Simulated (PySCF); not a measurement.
# Run report: C4H7N3OSi, NMR shielding calculation

System: C4H7N3OSi.
Method: GIAO OPBE/LANL2DZ NMR shielding, non-relativistic, gas phase (PySCF 2.14.0).

The run did not end well. The geometry comes from this level: GFN2-xTB.

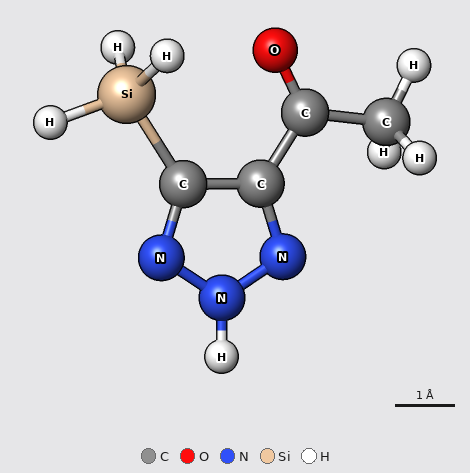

**Figure 1.** The structure as given in the input (ball-and-stick view, seen at a tilt).

## Outcome

- outcome: not converged
- total energy: −396.077829 hartree
- HOMO: −1.82 eV
- LUMO: −0.77 eV
- dipole moment: 39.82 D
- hardware: 1 CPU thread, shared host
- wall time: 4.2 s
- peak memory: 0.58 GiB

## What went wrong

Some settings of this run were drawn to be unusual or wrong. The run did not converge. At least one of its steps failed, so the values that rest on that step are not results.

## The input
```
{"job": {"kind": "nmr", "xc": "OPBE", "basis": "LANL2DZ", "pop": true, "scf": {"conv": 0.001, "max_cycle": 2}}, "charge": 0, "multiplicity": 1}
C      2.440381     0.068716     0.839758
C      1.151906    -0.465570     0.288271
O      0.974375    -1.627163    -0.022456
C      0.064063     0.487003     0.125787
N      0.063745     1.788840     0.406207
N     -1.142763     2.175112     0.082189
N     -1.938959     1.234327    -0.389744
C     -1.210179     0.131135    -0.381296
Si    -1.691048    -1.601866    -0.918124
H      2.805974     0.861421     0.190318
H      3.177806    -0.725599     0.916019
H      2.256019     0.506765     1.818515
H     -1.444550     3.133887     0.185962
H     -0.830325    -1.981187    -2.032904
H     -1.599823    -2.475041     0.246544
H     -3.084220    -1.501837    -1.366456
```

The first line tells a small driver script what to run in PySCF; the rest is the geometry in Å.

Launch command:
```bash
OMP_NUM_THREADS=1 python <driver script> task.json out
```

## Output
```
final grid: 138552 points
cycle   1  E = -399.4685251166  dE =  3.588e-01  |g| = 9.766e-01  |ddm| = 5.007e+00
cycle   2  E = -396.0778287083  dE =  3.391e+00  |g| = 2.953e+00  |ddm| = 4.814e+00
SCF not converged, last energy = -396.0778287083
```

Hardware: one thread of Arm Neoverse V2. The machine was shared with other jobs.
